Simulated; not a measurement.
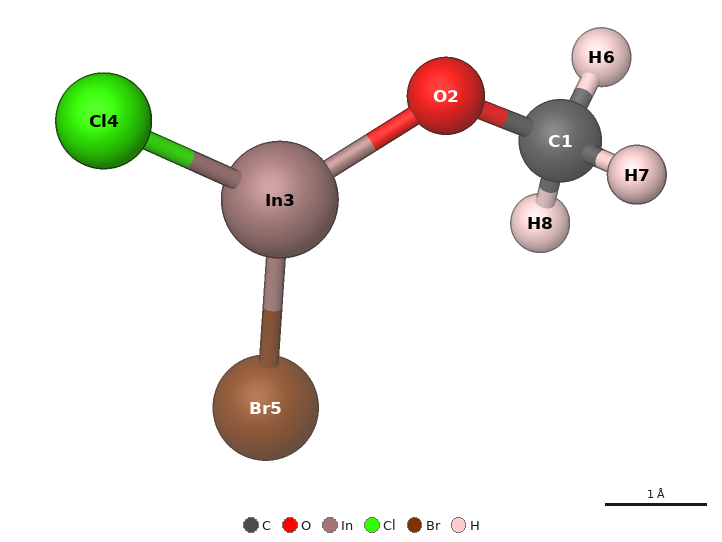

Orthographic view. Atoms fade into the background with distance from the viewer. The computed structure is the end point of a PBE0-D4/def2-TZVP optimisation.

Give the geometry as a Z-matrix, atoms in numerical order, with these reference atoms: 2 to 1; 3 to 2, 1; 4 to 3, 2, 1; 5 to 3, 2, 1; 6 to 1, 2, 3; 7 to 1, 6, 2; 8 to 1, 6, 7.

```
C  
O    1   1.410
In   2   1.958   1   122.3
Cl   3   2.294   2   119.1   1   177.2
Br   3   2.445   2   118.8   1    -3.8
H    1   1.095   2   108.7   3   135.2
H    1   1.096   6   108.3   2  -119.8
H    1   1.097   6   107.8   7  -116.5
```

The PBE0-D4/def2-TZVP relaxation behind this (8 atoms in its input) needed 32 s of wall time on one NVIDIA H100 GPU, with 2 threads of AMD EPYC 7R13. The host and GPU were shared, and the program was a development build.
